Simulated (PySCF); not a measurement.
**What a change does: NMR shielding calculation on C3H8FNSi**

System: C3H8FNSi.
Method of run 1: GIAO PBE0/6-31G* NMR shielding, non-relativistic, gas phase (PySCF 2.14.0).

The geometry comes from this level: PBE0-D3(BJ)/def2-SVP. Text and figures count atoms from 1; the logs count them from 0 in places.

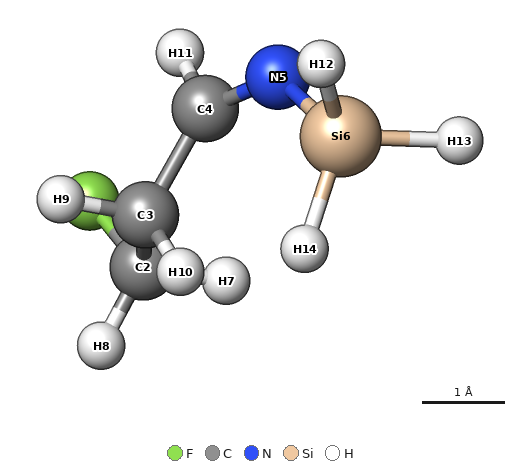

Fig. 1: The structure as given in the input (ball-and-stick view, seen at a tilt; atoms are numbered from 1 in the order of the input).

Input, run 1:
```
{"job": {"kind": "nmr", "xc": "PBE0", "basis": "6-31G*", "pop": true}, "charge": 0, "multiplicity": 1}
F     -3.430533     0.006195     0.422578
C     -2.523617     0.315673    -0.561131
C     -1.268172    -0.517425    -0.392146
C     -0.567829    -0.255585     0.914584
N      0.656382    -0.017666     1.115156
Si     2.041255     0.120559     0.064439
H     -2.295334     1.393870    -0.496457
H     -2.988104     0.118962    -1.542064
H     -1.564129    -1.581999    -0.413668
H     -0.590466    -0.346776    -1.243059
H     -1.246912    -0.285571     1.790565
H      3.034509    -0.898793     0.508831
H      2.605494     1.487371     0.259128
H      1.798184    -0.076252    -1.407412
```

The first line tells a small driver script what to run in PySCF; the rest is the geometry in Å.

Launched with:
```bash
OMP_NUM_THREADS=1 python <driver script> task.json out
```

Hardware: 1 CPU thread, shared host.

Output (run 1):
```
coarse grid: 11992 points
cycle   1  E = -562.7174403111  dE =  4.527e-01  |g| = 5.901e-01  |ddm| = 3.297e+00
cycle   2  E = -562.6176729381  dE =  9.977e-02  |g| = 9.234e-01  |ddm| = 1.284e+00
cycle   3  E = -562.7835956551  dE = -1.659e-01  |g| = 1.296e-01  |ddm| = 8.534e-01
cycle   4  E = -562.7871760864  dE = -3.580e-03  |g| = 4.472e-02  |ddm| = 1.398e-01
cycle   5  E = -562.7875707919  dE = -3.947e-04  |g| = 1.115e-02  |ddm| = 4.074e-02
cycle   6  E = -562.7875968044  dE = -2.601e-05  |g| = 2.634e-03  |ddm| = 1.121e-02
cycle   7  E = -562.7875983584  dE = -1.554e-06  |g| = 3.619e-04  |ddm| = 2.413e-03
final grid: 111128 points
cycle   8  E = -562.7431168106  dE = -2.257e-05  |g| = 7.524e-03  |ddm| = 1.953e-02
cycle   9  E = -562.7431098992  dE =  6.911e-06  |g| = 9.681e-03  |ddm| = 1.549e-02
cycle  10  E = -562.7431303696  dE = -2.047e-05  |g| = 8.679e-04  |ddm| = 8.346e-03
cycle  11  E = -562.7431305097  dE = -1.401e-07  |g| = 2.665e-04  |ddm| = 9.274e-04
cycle  12  E = -562.7431305224  dE = -1.273e-08  |g| = 1.283e-04  |ddm| = 2.964e-04
cycle  13  E = -562.7431305258  dE = -3.336e-09  |g| = 2.367e-05  |ddm| = 1.162e-04
cycle  14  E = -562.7431305259  dE = -1.185e-10  |g| = 6.203e-06  |ddm| = 2.680e-05
converged SCF energy = -562.7431305259

GIAO shielding tensors (ppm)
atom      isotropic    diamagn.    paramagn.     s11        s22        s33       span
  0 F      427.172     469.144     -41.973    384.953    430.011    466.551     81.598
  1 C      117.921     243.320    -125.399     83.907     98.457    171.398     87.491
  2 C      155.250     251.868     -96.618    144.331    153.090    168.329     23.998
  3 C       24.433     251.410    -226.978    -67.162      1.427    139.033    206.196
  4 N      -67.888     322.251    -390.139   -396.702    -90.141    283.180    679.881
  5 Si     458.067     882.195    -424.127    435.534    438.895    499.773     64.239
  6 H       27.486      28.660      -1.175     23.265     28.084     31.107      7.842
  7 H       27.408      27.686      -0.278     23.100     27.999     31.124      8.024
  8 H       29.561      30.483      -0.922     26.807     29.084     32.794      5.988
  9 H       29.876      32.814      -2.938     25.581     30.180     33.865      8.284
 10 H       22.945      28.386      -5.441     20.337     21.838     26.660      6.324
 11 H       26.886      29.022      -2.137     24.528     25.274     30.855      6.327
 12 H       26.866      29.363      -2.498     24.517     25.314     30.766      6.249
 13 H       26.781      30.628      -3.848     23.306     26.755     30.282      6.976
```

Run 2 used a changed input.

The two runs side by side:

```tsv
quantity	run 1	run 2
outcome	converged	converged
total energy (hartree)	−562.743131	−562.778736
HOMO (eV)	−6.74	−6.77
LUMO (eV)	−0.55	−0.66
dipole moment (D)	2.26	2.13
shielding of F1 (ppm)	427.2	425.5
shielding of C2 (ppm)	117.9	119.3
shielding of C4 (ppm)	24.4	20.8
shielding of N5 (ppm)	−67.9	−77.8
shielding of Si6 (ppm)	458.1	481.5
shielding of H10 (ppm)	29.9	29.0
shielding of H11 (ppm)	22.9	22.3
SCF iterations	14	14
basis functions	104	128
wall time (shared host)	18 s	23 s
```

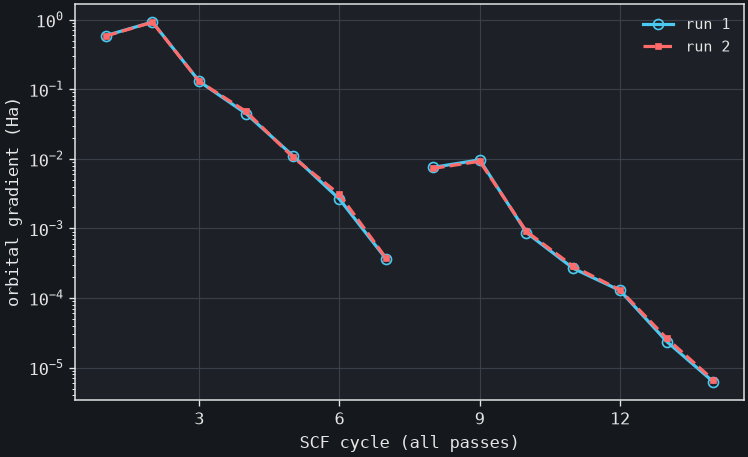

Fig. 2: Convergence of the two runs: orbital gradient against the SCF cycle. A break in a curve parts two SCF passes (coarse and final grid). Run 1 takes 14 cycles in all, and run 2 takes 14.

What was changed in the input?

The change (lines with − go, lines with + come):
```diff
-"basis": "6-31G*"
+"basis": "cc-pVDZ"
```

The total energy of run 2 is 22.3 kcal/mol lower, which measures the change of settings and not a stability. The LUMO goes from −0.55 to −0.66 eV. The dipole moment goes from 2.26 to 2.13 D. Of all shieldings, the largest change is that of Si6, by +23.5 ppm. The number of SCF iterations is the same. The basis functions go from 104 to 128.

Output (run 2):
```
coarse grid: 11992 points
cycle   1  E = -562.6986864259  dE =  4.951e-01  |g| = 5.818e-01  |ddm| = 6.488e+00
cycle   2  E = -562.5974376218  dE =  1.012e-01  |g| = 9.183e-01  |ddm| = 1.891e+00
cycle   3  E = -562.7622360759  dE = -1.648e-01  |g| = 1.296e-01  |ddm| = 1.171e+00
cycle   4  E = -562.7657557159  dE = -3.520e-03  |g| = 4.799e-02  |ddm| = 2.255e-01
cycle   5  E = -562.7662121483  dE = -4.564e-04  |g| = 1.061e-02  |ddm| = 6.497e-02
cycle   6  E = -562.7662347669  dE = -2.262e-05  |g| = 3.074e-03  |ddm| = 2.059e-02
cycle   7  E = -562.7662368894  dE = -2.122e-06  |g| = 3.718e-04  |ddm| = 4.880e-03
final grid: 111128 points
cycle   8  E = -562.7787227339  dE = -2.301e-05  |g| = 7.276e-03  |ddm| = 4.858e-02
cycle   9  E = -562.7787164329  dE =  6.301e-06  |g| = 9.226e-03  |ddm| = 2.709e-02
cycle  10  E = -562.7787358128  dE = -1.938e-05  |g| = 9.028e-04  |ddm| = 1.443e-02
cycle  11  E = -562.7787359593  dE = -1.465e-07  |g| = 2.853e-04  |ddm| = 1.527e-03
cycle  12  E = -562.7787359743  dE = -1.498e-08  |g| = 1.307e-04  |ddm| = 4.991e-04
cycle  13  E = -562.7787359777  dE = -3.476e-09  |g| = 2.628e-05  |ddm| = 1.809e-04
cycle  14  E = -562.7787359779  dE = -1.478e-10  |g| = 6.591e-06  |ddm| = 5.270e-05
converged SCF energy = -562.7787359779

GIAO shielding tensors (ppm)
atom      isotropic    diamagn.    paramagn.     s11        s22        s33       span
  0 F      425.495     469.279     -43.784    383.014    429.256    464.215     81.201
  1 C      119.301     244.604    -125.304     83.665     99.865    174.372     90.706
  2 C      155.500     251.543     -96.043    143.326    153.954    169.221     25.895
  3 C       20.834     254.561    -233.727    -75.274     -2.870    140.646    215.920
  4 N      -77.837     321.471    -399.308   -416.669    -99.944    283.101    699.770
  5 Si     481.521     883.312    -401.792    461.167    462.025    521.370     60.203
  6 H       26.985      30.184      -3.200     22.818     27.414     30.722      7.904
  7 H       26.825      27.420      -0.595     22.535     27.240     30.699      8.165
  8 H       28.980      30.424      -1.445     26.274     28.332     32.333      6.059
  9 H       29.024      34.539      -5.514     24.667     29.260     33.146      8.478
 10 H       22.270      30.232      -7.962     19.568     21.130     26.112      6.543
 11 H       26.452      29.369      -2.917     23.993     24.709     30.654      6.661
 12 H       26.438      29.792      -3.354     23.985     24.765     30.565      6.580
 13 H       26.206      31.154      -4.948     22.635     25.903     30.080      7.445
```

Hardware for the timed runs behind this: one thread of Arm Neoverse N1. The machines were shared with other jobs.
